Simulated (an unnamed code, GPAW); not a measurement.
# Polarising 2H-TiBr2 bilayer, 3R (AB) with a field along the normal

The dipole of the cell at several fields, atoms fixed. What does the strongest field give, and what length does the slope stand for?

Set-up. GPAW 26.7.0, plane waves (400 eV), PAW setups, PBE, 9×9 mesh, a dipole layer in the vacuum; geometry relaxed without an applied field with the unnamed code. The cell's area is 10.13 Å², and e/ε0 = 180.95 V Å.

Results, with one row withheld:

| field (V/Å) | dipole (e Å) |
| --- | --- |
| −0.2 | −0.1168 |
| −0.1 | −0.0573 |
| −0.05 | −0.0278 |
| 0.05 | 0.0312 |
| 0.1 | 0.0606 |
| 0.2 | 0.1199 |
| 0.3 | ? |

**Question.** What is the dipole at 0.3 V/Å?

**Working.** A line through the 6 points has the slope α = 0.591 e Å per V/Å and the intercept p₀ = 0.0016 e Å (r.m.s. residual 1.4e−04). At 0.3 V/Å it gives p = 0.0016 + 0.591 × 0.3 = 0.1790 e Å; the run gives 0.1799 e Å, so the response stays linear to 0.5 % of the induced part. Dividing by ε0 and the area: α/(ε0 A) = 0.591 × 180.95 / 10.13 = 10.56 Å, against 9.99 Å between the outer nuclei. For a gapped layer this length is t(1 − 1/ε), so it fixes ε only once a thickness t is chosen.

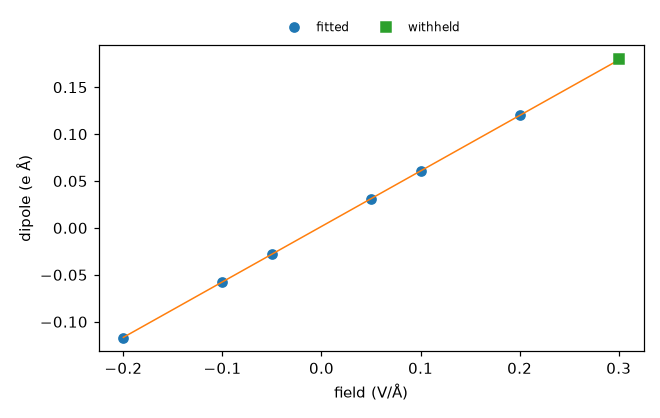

The line and the withheld run.

**Limits.** This is the electronic response alone; ions that move would add to it in polar layers. No run was spin-polarised, so magnetic states weren't tested.

Measured cost (TiBr2, 6 atoms), on shared hosts:

| program | run | level | k-mesh | cutoff | hardware | runs | wall time |
| --- | --- | --- | --- | --- | --- | --- | --- |
| unnamed code | cell relaxation | PBE+D3(BJ) | 9×9×1 | 420 eV | 4 threads of AMD EPYC 9R14 (Zen 4) | 1 | 28 s |
